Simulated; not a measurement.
# Image charges in a defect calculation: Si_C in SiC

Si on a C site (Si_C) in SiC (F4̄3m), in a supercell of 54 atoms. The total energies were computed with r²SCAN. The same total energies are turned into formation energies twice: with the image charges screened by the host's static dielectric constant, and with no image correction.

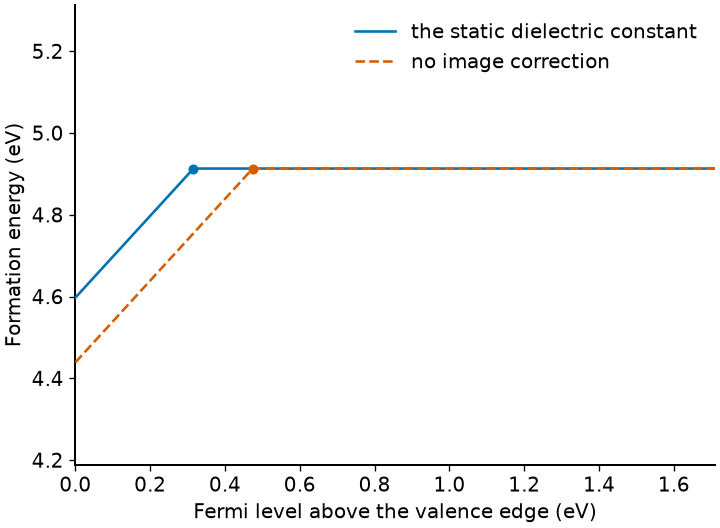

```
charge state  static dielectric constant (eV)  no image correction (eV)  difference (eV)
          +1                             4.60                      4.44            −0.16
           0                             4.91                      4.91             0.00
```

A very large dielectric constant was given, which removes the image correction; the state +1 shifts down by 0.16 eV, while the neutral one stays. ε(+1/0) moves from 0.32 to 0.47 eV above the valence edge. Energies are for the Fermi level at the valence edge, with pure elements as references.

Measured cost of this study's runs, whether or not they are used above, all on 4 threads of Arm Neoverse V1, shared host:

| run | level | formula | atoms | charge | k-mesh | cutoff | runs | wall time |
| --- | --- | --- | --- | --- | --- | --- | --- | --- |
| relaxation of atoms | r2SCAN | Si14C13 | 54 | -2 to +2 | 2×2×2 | 500 eV | 3 | 2.1 to 4.3 min each |
| relaxation of atoms | r2SCAN, spin-polarised | Si14C13 | 54 | -2 to +2 | 2×2×2 | 500 eV | 4 | 6.4 to 8 min each |
| relaxation of atoms | r2SCAN | SiC | 2 | 0 | 6×6×6 | 500 eV | 1 | 1.2 s |
| SCF, from a saved state | r2SCAN | Si14C13 | 54 | -2 to +2 | 2×2×2 | 500 eV | 9 | 22 to 40 s each |
| SCF and fields at the nuclei, from a saved state | r2SCAN, spin-polarised | Si14C13 | 54 | -2 to +2 | 2×2×2 | 500 eV | 4 | 50 to 71 s each |
| SCF and bands | r2SCAN | SiC | 2 | 0 | 6×6×6 | 500 eV | 1 | 2 s |
| place-levels (post-processing) | r2SCAN | Si14C13 | 54 | 0 | – | – | 1 | 0.88 s |
| place-levels (post-processing) (altered settings) | r2SCAN | Si14C13 | 54 | 0 | – | – | 1 | 0.84 s |

Each time is that of one step. Some steps read the files of earlier runs, which need not all be listed here.
